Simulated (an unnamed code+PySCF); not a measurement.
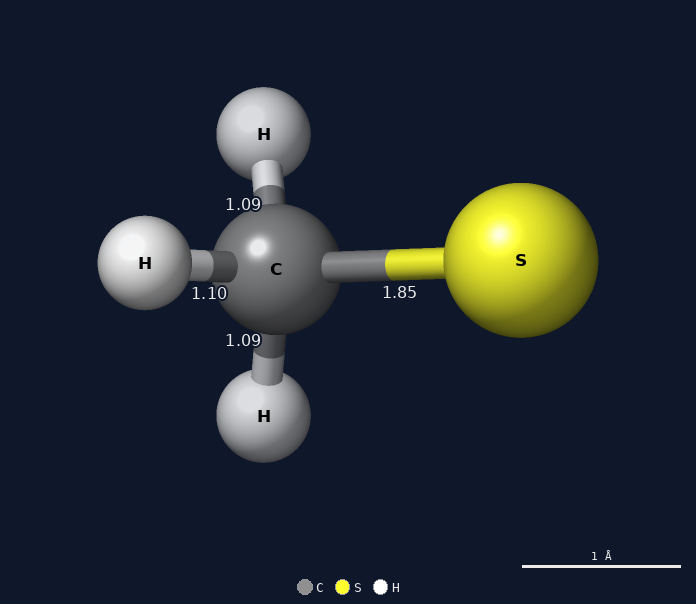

The species is neutral and a spin doublet. Geometry: a fixed input geometry, not necessarily a minimum. Basis: cc-pVTZ on H, C; cc-pV(T+d)Z on S. Computed at fixed atoms with the unnamed code. R, U and RO name restricted, unrestricted and restricted open-shell orbitals; core potentials come with def2 and Stuttgart sets past Kr, some runs use density fitting (about 1 meV), and each entry rests on the lowest determinant that the runs found.

```xyz
5
charge 0, multiplicity 2
C    -0.0039    1.1162    0.0000
S    -0.0039   -0.7326    0.0000
H     1.0433    1.4371    0.0000
H    -0.4792    1.5184    0.8952
H    -0.4792    1.5184   -0.8952
```

Give total energies (hartree), correlation energies and ⟨S²⟩ of the determinant for RO-CCSD(T) (6 frozen); RO-MP2 (6 frozen); U-MP2 (6 frozen).

| method | energy (Eh) | correlation (mEh) | ⟨S²⟩ |
| --- | --- | --- | --- |
| U-MP2 (6 frozen) | -437.4777 | -325.2 | 0.76 |
| RO-MP2 (6 frozen) | -437.4789 | -332.1 | 0.75 |
| RO-CCSD(T) (6 frozen) | -437.5271 | -380.3 | 0.75 |
